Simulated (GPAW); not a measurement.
## SiPH6 (charge +1): core level calculation

System: SiPH6, charge +1, SMILES [SiH3][PH3+].
Method: DELTA-SCF (revPBE)/real-space grid, RKS, scalar-relativistic datasets (GPAW 26.7.0).

The run did not end well. The geometry comes from this level: GFN2-xTB. Figures and captions count atoms from 1; the log counts them from 0 in places.

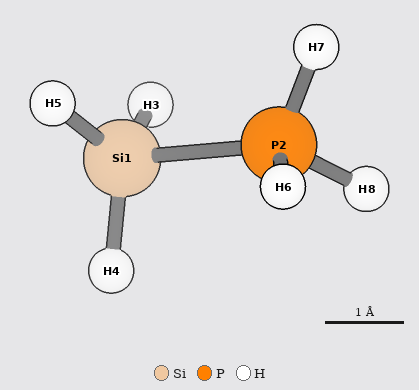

The structure as given in the input (ball-and-stick view, seen at a tilt; atoms are numbered from 1 in the order of the input). Bond lengths as drawn: H–P 1.38 Å, H–Si 1.46 Å and P–Si 2.36 Å.

Input (h6psi_xps.py):
```python
from ase.io import read
from gpaw import GPAW, setup_paths
from gpaw.atom.configurations import parameters
from gpaw.atom.generator import Generator

system = read("h6psi.xyz")
system.set_cell([14.0, 14.0, 14.0])
system.center()

gpaw_calc = GPAW(mode="fd",
                 charge=1,
                 maxiter=150,
                 symmetry="off",
                 xc="revPBE",
                 h=0.18,
                 txt="-")
system.calc = gpaw_calc
e0 = system.get_potential_energy() + gpaw_calc.get_reference_energy()

Generator("P", xcname="revPBE", scalarrel=True, corehole=(2, 1, 1.0), nofiles=True, txt=None).run(name="ch2p", **parameters["P"])
setup_paths.insert(0, ".")
system[1].magmom = 1
gpaw_calc = GPAW(mode="fd",
                 setups={1: "ch2p"},
                 maxiter=150,
                 symmetry="off",
                 occupations={"name": "fermi-dirac", "width": 0.0, "fixmagmom": True},
                 xc="revPBE",
                 h=0.18,
                 spinpol=True,
                 txt="-")
system.calc = gpaw_calc
e1 = system.get_potential_energy() + gpaw_calc.get_reference_energy()
be = e1 - e0
print(f"P 2p first excitation   {be:.2f} eV")
```

File h6psi.xyz:
```
8

Si    -0.470960     0.566370    -1.099950
P      0.365010    -0.443380     0.859200
H     -0.094330    -0.437370    -2.091670
H     -1.888550     0.663780    -0.763060
H      0.295360     1.809660    -1.096990
H      0.210770     0.229090     2.051630
H      1.715080    -0.712290     0.918170
H     -0.132380    -1.675860     1.222670
```

Launch command:
```bash
python3 -u h6psi_xps.py | tee h6psi_xps.out
```

The program's output:
```
__  _  _
 | _ |_)|_||  |
 |__||  | ||/\| - 26.7.0

units:  Angstrom and eV
cores:  1
OpenMP: False

Versions:
  Python: 3.12.14
  ASE:    3.29.0
  Numpy:  2.5.5
  Scipy:  1.18.1
  Libxc:  7.0.0

        _gpaw.cpython-312-aarch64-linux-gnu.so

Input parameters:
  mode=FD(),
  charge=1,
  h=0.18,
  maxiter=150,
  symmetry=Symmetry(point_group=False, time_reversal=False),
  xc=XC(name='revPBE')

Diagonalizing LCAO Hamiltonian
Converting LCAO to fd mode
          .---------------------------------.
         /|                                 |
        / |                                 |
       /  |                                 |
      /   |                                 |
     /    |                                 |
    /     |                                 |
   /      |                                 |
  /       |                                 |
 *        |                                 |
 |        |            H                    |
 |        |                                 |
 |        |            P  H                 |
 |        |          H   H                  |
 |        |        H  Si                    |
 |        |                                 |
 |        |           H                     |
 |        .---------------------------------.
 |       /                                 /
 |      /                                 /
 |     /                                 /
 |    /                                 /
 |   /                                 /
 |  /                                 /
 | /                                 /
 |/                                 /
 *---------------------------------*

Atoms  # Å, Bohr magnetons
|   | symbol |        x |        y |        z |    initial magnetic moments |
|---|--------|----------|----------|----------|-----------------------------|
| 0 |     Si | 6.615775 | 7.499470 | 5.920070 | ( 0.0000,  0.0000,  0.0000) |
| 1 |      P | 7.451745 | 6.489720 | 7.879220 | ( 0.0000,  0.0000,  0.0000) |
| 2 |      H | 6.992405 | 6.495730 | 4.928350 | ( 0.0000,  0.0000,  0.0000) |
| 3 |      H | 5.198185 | 7.596880 | 6.256960 | ( 0.0000,  0.0000,  0.0000) |
| 4 |      H | 7.382095 | 8.742760 | 5.923030 | ( 0.0000,  0.0000,  0.0000) |
| 5 |      H | 7.297505 | 7.162190 | 9.071650 | ( 0.0000,  0.0000,  0.0000) |
| 6 |      H | 8.801815 | 6.220810 | 7.938190 | ( 0.0000,  0.0000,  0.0000) |
| 7 |      H | 6.954355 | 5.257240 | 8.242690 | ( 0.0000,  0.0000,  0.0000) |

Unit cell  # Å
| periodic |         x |         y |         z |   lengths |    angles |
|----------|-----------|-----------|-----------|-----------|-----------|
|       no | 14.000000 |  0.000000 |  0.000000 | 14.000000 | 90.000000 |
|       no |  0.000000 | 14.000000 |  0.000000 | 14.000000 | 90.000000 |
|       no |  0.000000 |  0.000000 | 14.000000 | 14.000000 | 90.000000 |

Number of symmetries: 1
Symmetry operations  # r_c * U_cc + t_c -> r_c
|   | kind |            matrix            |
|---|------|------------------------------|
| 0 |  E   |  1, 0, 0,  0, 1, 0,  0, 0, 1 |

BZ-sampling:
  Number of BZ points: 1
  Number of IBZ points: 1

  Monkhorst-Pack size: [1, 1, 1]
  Monkhorst-Pack shift: [0, 0, 0]

K-points  # in reciprocal-cell coordinates
|   |                                coordinates |     weight |
|---|--------------------------------------------|------------|
| 0 | (  0.00000000,   0.00000000,   0.00000000) | 1.00000000 |

Uniform wave function grid shape: (np.int64(75), np.int64(75), np.int64(75))
Spin-components: 1 (collinear spins)
Bands:           13
Projectors:      28
Spin-degeneracy: 2
Datatype:        float64

  Storage: CPU
  Wave functions: 43_875_000 bytes (43_875_000 per core)

Parallelization:
  kpt:    1
  domain: 1
  band:   1

Density:
  Valence electrons: 15.0
  Components: 1
  Grid points: [76 76 76]
  Charge: 1.0  # |e|

Potential:
  Grid points: [76 76 76]

species:
  Si:
    name:    Silicon
    Z:       14.0
    valence: 4
    core:    10
    charge:  0.0  # [|e|]
    file:    Si.revPBE.gz
    compensation charges:
      type: gauss
      rc: 0.33  # [Å]
      lmax: 2
    cutoffs:
      filter: 1.86  # [Å]
      core: 2.06  # [Å]
    projectors
    | kind |    occ | energy [eV] | rcut [Å] |
    |------|--------|-------------|----------|
    |   3s |  2.000 |     -10.782 |    1.058 |
    |   3p |  2.000 |      -4.060 |    1.058 |
    |    s |        |      16.430 |    1.058 |
    |    p |        |      23.151 |    1.058 |
    |    d |        |       0.000 |    1.058 |

    Using partial waves for Si as LCAO basis

  P:
    name:    Phosphorus
    Z:       15.0
    valence: 5
    core:    10
    charge:  0.0  # [|e|]
    file:    P.revPBE.gz
    compensation charges:
      type: gauss
      rc: 0.30  # [Å]
      lmax: 2
    cutoffs:
      filter: 1.69  # [Å]
      core: 1.81  # [Å]
    projectors
    | kind |    occ | energy [eV] | rcut [Å] |
    |------|--------|-------------|----------|
    |   3s |  2.000 |     -13.940 |    0.953 |
    |   3p |  3.000 |      -5.481 |    0.953 |
    |    s |        |      13.271 |    0.953 |
    |    p |        |      21.731 |    0.953 |
    |    d |        |       0.000 |    0.953 |

    Using partial waves for P as LCAO basis

  H:
    name:    Hydrogen
    Z:       1.0
    valence: 1
    core:    0
    charge:  0.0  # [|e|]
    file:    H.revPBE.gz
    compensation charges:
      type: gauss
      rc: 0.15  # [Å]
      lmax: 2
    cutoffs:
      filter: 0.85  # [Å]
      core: 0.53  # [Å]
    projectors
    | kind |    occ | energy [eV] | rcut [Å] |
    |------|--------|-------------|----------|
    |   1s |  1.000 |      -6.547 |    0.476 |
    |    s |        |      20.664 |    0.476 |
    |    p |        |       0.000 |    0.476 |

    Using partial waves for H as LCAO basis

Reference energy: -17270.267838  # eV

eigensolver:
  PPCG
  Converge bands: occupied
  niter=2

density mixing:
  MSR1-Mixer
  Pratt-step length: 0.05
  Maximum mixing coefficient: 0.75
  Old densities: 10
  SVD Regularization: 0.005
  Good broyden scale: 1.0
  Trust region scale: 1.0
  Backstep threshold: 4.0
  History deletion threshold: 6.0
  Fourier metric: weight=20.0, sigma=0.015

occupation numbers:
  # Zero width

FastPoissonSolver using
    Stencil: 6*3+1=19 point O(h^6) finite-difference Laplacian
    FFT axes: []
    FST axes: [np.int64(0), np.int64(1), np.int64(2)]

xc functional:
  name: revPBE with 2 nearest neighbor stencil
interpolation: tri-quintic # 5. degree polynomial

Initialization done in: 4.299 s

convergence criteria:
- Maximum [total energy] change in last 3 cyles: 0.0005 eV / valence electron
- Maximum integral of absolute [dens]ity change: 0.0001 electrons / valence electron
- Maximum integral of absolute [eigenst]ate change: 4e-08 eV^2 / valence electron
maximum number of iterations: 150

SCF iterations
|iter     |     time |      energy | eigst |  dens |
|---------|----------|-------------|-------|-------|
|iter:   1| 00:00:05 |  -25.870583 | +1.25 |       |
|iter:   2| 00:00:08 |  -25.708641 | +0.14 | -0.51 |
|iter:   3| 00:00:10 |  -23.166594 | +0.30 | -0.54 |
|iter:   4| 00:00:12 |  -23.197154 | -0.65 | -1.27 |
|iter:   5| 00:00:14 |  -23.208956 | -1.59 | -1.63 |
|iter:   6| 00:00:16 |  -23.209485 | -2.46 | -2.44 |
|iter:   7| 00:00:19 |  -23.209530c| -3.34 | -3.11 |
|iter:   8| 00:00:21 |  -23.209538c| -4.05 | -3.55 |
|iter:   9| 00:00:24 |  -23.209540c| -4.82 | -3.97 |
|iter:  10| 00:00:26 |  -23.209540c| -5.51 | -4.51c|
|iter:  11| 00:00:28 |  -23.209540c| -6.21 | -4.89c|
|iter:  12| 00:00:31 |  -23.209540c| -6.91 | -5.41c|
|iter:  13| 00:00:33 |  -23.209540c| -7.46c| -5.76c|

Converged in 13 steps
SCF loop duration: 28.377 s (2.183 s/step)
Energy contributions relative to reference atoms: (reference = -17270.267838)

Energy contributions:
  Kinetic:          33.110732
  Coulomb:         -35.417757
  Zero:             -0.084895
  External:          0.000000
  Xc:              -20.817620
  Entropy:           0.000000
  Spinorbit:         0.000000
  ----------------------------
  Free energy:     -23.209540
  Extrapolated:    -23.209540

dipole moment: (7.144618, 6.861163, 7.157175)  # |e|*Ang

Fermi level: -10.515
Eigenvalues  # (at kpt = [0.000, 0.000, 0.000])
| band index |      eig [eV] | occ [0-2] |
|------------|---------------|-----------|
|          0 |       -23.133 |     2.000 |
|          1 |       -19.103 |     2.000 |
|          2 |       -16.272 |     2.000 |
|          3 |       -16.271 |     2.000 |
|          4 |       -14.483 |     2.000 |
|          5 |       -14.298 |     2.000 |
|          6 |       -14.295 |     2.000 |
|          7 |        -6.735 |     0.000 |
|          8 |        -6.515 |     0.000 |
|          9 |        -6.513 |     0.000 |
|         10 |        -5.469 |     0.000 |
|         11 |        -4.879 |     0.000 |
|         12 |        -4.516 |     0.000 |

Gap: 7.560 eV
Transition (v -> c):
  (s=0, k=0, n=6, [0.00, 0.00, 0.00]) -> (s=0, k=0, n=7, [0.00, 0.00, 0.00])
No difference between direct/indirect transitions
vacuum-level: 0.000  # V
  __  _  _
 | _ |_)|_||  |
 |__||  | ||/\| - 26.7.0

units:  Angstrom and eV
cores:  1
OpenMP: False

Versions:
  Python: 3.12.14
  ASE:    3.29.0
  Numpy:  2.5.5
  Scipy:  1.18.1
  Libxc:  7.0.0

        _gpaw.cpython-312-aarch64-linux-gnu.so

Input parameters:
  mode=FD(),
  h=0.18,
  maxiter=150,
  occupations=Occupations(name='fermi-dirac', width=0.0, fixmagmom=True),
  setups={1: 'ch2p'},
  spinpol=True,
  symmetry=Symmetry(point_group=False, time_reversal=False),
  xc=XC(name='revPBE')

timing:  # [seconds]
  Total: 33.092  # ━━━━━━━━━━━━━━━━━━━━━━━━━━━━━━━━━━━━━━━━━━━━━━━━━━━━━━━━━━
  Init:   4.298  # ━━━━━━━╸
  SCF:   28.377  # ━━━━━━━━━━━━━━━━━━━━━━━━━━━━━━━━━━━━━━━━━━━━━━━━━╸

Max RSS: 1008.512  # MiB

Diagonalizing LCAO Hamiltonian
Converting LCAO to fd mode
          .---------------------------------.
         /|                                 |
        / |                                 |
       /  |                                 |
      /   |                                 |
     /    |                                 |
    /     |                                 |
   /      |                                 |
  /       |                                 |
 *        |                                 |
 |        |            H                    |
 |        |                                 |
 |        |            P  H                 |
 |        |          H   H                  |
 |        |        H  Si                    |
 |        |                                 |
 |        |           H                     |
 |        .---------------------------------.
 |       /                                 /
 |      /                                 /
 |     /                                 /
 |    /                                 /
 |   /                                 /
 |  /                                 /
 | /                                 /
 |/                                 /
 *---------------------------------*

Atoms  # Å, Bohr magnetons
|   | symbol |        x |        y |        z |    initial magnetic moments |
|---|--------|----------|----------|----------|-----------------------------|
| 0 |     Si | 6.615775 | 7.499470 | 5.920070 | ( 0.0000,  0.0000,  0.0000) |
| 1 |      P | 7.451745 | 6.489720 | 7.879220 | ( 0.0000,  0.0000,  1.0000) |
| 2 |      H | 6.992405 | 6.495730 | 4.928350 | ( 0.0000,  0.0000,  0.0000) |
| 3 |      H | 5.198185 | 7.596880 | 6.256960 | ( 0.0000,  0.0000,  0.0000) |
| 4 |      H | 7.382095 | 8.742760 | 5.923030 | ( 0.0000,  0.0000,  0.0000) |
| 5 |      H | 7.297505 | 7.162190 | 9.071650 | ( 0.0000,  0.0000,  0.0000) |
| 6 |      H | 8.801815 | 6.220810 | 7.938190 | ( 0.0000,  0.0000,  0.0000) |
| 7 |      H | 6.954355 | 5.257240 | 8.242690 | ( 0.0000,  0.0000,  0.0000) |

Unit cell  # Å
| periodic |         x |         y |         z |   lengths |    angles |
|----------|-----------|-----------|-----------|-----------|-----------|
|       no | 14.000000 |  0.000000 |  0.000000 | 14.000000 | 90.000000 |
|       no |  0.000000 | 14.000000 |  0.000000 | 14.000000 | 90.000000 |
|       no |  0.000000 |  0.000000 | 14.000000 | 14.000000 | 90.000000 |

Number of symmetries: 1
Symmetry operations  # r_c * U_cc + t_c -> r_c
|   | kind |            matrix            |
|---|------|------------------------------|
| 0 |  E   |  1, 0, 0,  0, 1, 0,  0, 0, 1 |

BZ-sampling:
  Number of BZ points: 1
  Number of IBZ points: 1

  Monkhorst-Pack size: [1, 1, 1]
  Monkhorst-Pack shift: [0, 0, 0]

K-points  # in reciprocal-cell coordinates
|   |                                coordinates |     weight |
|---|--------------------------------------------|------------|
| 0 | (  0.00000000,   0.00000000,   0.00000000) | 1.00000000 |

Uniform wave function grid shape: (np.int64(75), np.int64(75), np.int64(75))
Spin-components: 2 (collinear spins)
Bands:           14
Projectors:      28
Spin-degeneracy: 1
Datatype:        float64

  Storage: CPU
  Wave functions: 94_500_000 bytes (94_500_000 per core)

Parallelization:
  kpt:    1
  domain: 1
  band:   1

Density:
  Valence electrons: 16.0
  Components: 2
  Grid points: [76 76 76]
  Charge: 1.0  # |e|

Potential:
  Grid points: [76 76 76]

species:
  Si:
    name:    Silicon
    Z:       14.0
    valence: 4
    core:    10
    charge:  0.0  # [|e|]
    file:    Si.revPBE.gz
    compensation charges:
      type: gauss
      rc: 0.33  # [Å]
      lmax: 2
    cutoffs:
      filter: 1.86  # [Å]
      core: 2.06  # [Å]
    projectors
    | kind |    occ | energy [eV] | rcut [Å] |
    |------|--------|-------------|----------|
    |   3s |  2.000 |     -10.782 |    1.058 |
    |   3p |  2.000 |      -4.060 |    1.058 |
    |    s |        |      16.430 |    1.058 |
    |    p |        |      23.151 |    1.058 |
    |    d |        |       0.000 |    1.058 |

    Using partial waves for Si as LCAO basis

  P:  # (1.0 core hole)
    name:    Phosphorus
    Z:       15.0
    valence: 5
    core:    9.0
    charge:  1.0  # [|e|]
    file:    P.ch2p.revPBE
    compensation charges:
      type: gauss
      rc: 0.30  # [Å]
      lmax: 2
    cutoffs:
      filter: 1.69  # [Å]
      core: 1.69  # [Å]
    projectors
    | kind |    occ | energy [eV] | rcut [Å] |
    |------|--------|-------------|----------|
    |   3s |  2.000 |     -26.456 |    0.953 |
    |   3p |  3.000 |     -16.582 |    0.953 |
    |    s |        |       0.755 |    0.953 |
    |    p |        |      10.630 |    0.953 |
    |    d |        |       0.000 |    0.953 |

    Using partial waves for P as LCAO basis

  H:
    name:    Hydrogen
    Z:       1.0
    valence: 1
    core:    0
    charge:  0.0  # [|e|]
    file:    H.revPBE.gz
    compensation charges:
      type: gauss
      rc: 0.15  # [Å]
      lmax: 2
    cutoffs:
      filter: 0.85  # [Å]
      core: 0.53  # [Å]
    projectors
    | kind |    occ | energy [eV] | rcut [Å] |
    |------|--------|-------------|----------|
    |   1s |  1.000 |      -6.547 |    0.476 |
    |    s |        |      20.664 |    0.476 |
    |    p |        |       0.000 |    0.476 |

    Using partial waves for H as LCAO basis

Reference energy: -17129.998026  # eV

eigensolver:
  PPCG
  Converge bands: occupied
  niter=2

density mixing:
  MSR1-Mixer
  Pratt-step length: 0.05
  Maximum mixing coefficient: 0.75
  Old densities: 10
  SVD Regularization: 0.005
  Good broyden scale: 1.0
  Trust region scale: 1.0
  Backstep threshold: 4.0
  History deletion threshold: 6.0
  Fourier metric: weight=20.0, sigma=0.015

occupation numbers:
  Fixed magnetic moment: 1.000
  # Zero width

FastPoissonSolver using
    Stencil: 6*3+1=19 point O(h^6) finite-difference Laplacian
    FFT axes: []
    FST axes: [np.int64(0), np.int64(1), np.int64(2)]

xc functional:
  name: revPBE with 2 nearest neighbor stencil
interpolation: tri-quintic # 5. degree polynomial

Initialization done in: 5.555 s

convergence criteria:
- Maximum [total energy] change in last 3 cyles: 0.0005 eV / valence electron
- Maximum integral of absolute [dens]ity change: 0.0001 electrons / valence electron
- Maximum integral of absolute [eigenst]ate change: 4e-08 eV^2 / valence electron
maximum number of iterations: 150

SCF iterations
|iter     |     time |      energy | eigst |  dens |  magmom |
|---------|----------|-------------|-------|-------|---------|
|iter:   1| 00:00:41 |  -32.447546 | +1.32 |       |  +1.0720|
|iter:   2| 00:00:46 |  -32.354344 | +0.19 | -0.49 |  +1.0684|
|iter:   3| 00:00:50 |  -31.100790 | +0.24 | -0.50 |  +1.0426|
|iter:   4| 00:00:55 |  -26.160265 | +0.64 | -0.70 |  +1.0174|
|iter:   5| 00:01:00 |  -22.399513 | +0.49 | -0.85 |  +1.0086|
|iter:   6| 00:01:04 |  -18.357436 | +0.73 | -0.99 |  +1.0022|
|iter:   7| 00:01:09 |  -19.247948 | +0.10 | -1.09 |  +1.0010|
|iter:   8| 00:01:14 |  -20.572562 | +0.16 | -1.19 |  +0.9997|
|iter:   9| 00:01:18 |  -22.949311 | -0.21 | -1.32 |  +1.0006|
|iter:  10| 00:01:23 |  -23.503943 | -1.10 | -1.55 |  +0.9999|
[... 130 lines of further cycles ...]
|iter: 141| 00:11:50 |  -24.504486 | +0.02 | -1.59 |  +1.0000|
|iter: 142| 00:11:55 |  -23.138478 | +0.10 | -1.63 |  +1.0000|
|iter: 143| 00:11:59 |  -20.763189 | +0.39 | -1.72 |  +1.0000|
|iter: 144| 00:12:04 |  -18.208926 | +0.23 | -1.81 |  +1.0000|
|iter: 145| 00:12:09 |  -15.620637 | +0.02 | -1.79 |  +1.0000|
|iter: 146| 00:12:13 |  -17.165305 | -0.64 | -1.73 |  +1.0000|
|iter: 147| 00:12:18 |  -22.803486 | +0.55 | -1.76 |  +1.0000|
|iter: 148| 00:12:23 |  -28.104456 | +1.02 | -1.88 |  +1.0000|
|iter: 149| 00:12:27 |  -26.371392 | +0.77 | -1.39 |  +1.0000|
|iter: 150| 00:12:32 |  -25.289134 | +0.45 | -1.62 |  +1.0000|
gpaw.KohnShamConvergenceError
```

What the run reported:

| quantity | value |
| --- | --- |
| outcome | not converged |
| hardware | 1 thread of Arm Neoverse V1, 24 GiB of memory available, shared host |
| wall time | 13 min |
| peak memory | 1.6 GiB |

Diagnosis:

The run did not converge. Its last values are not results.
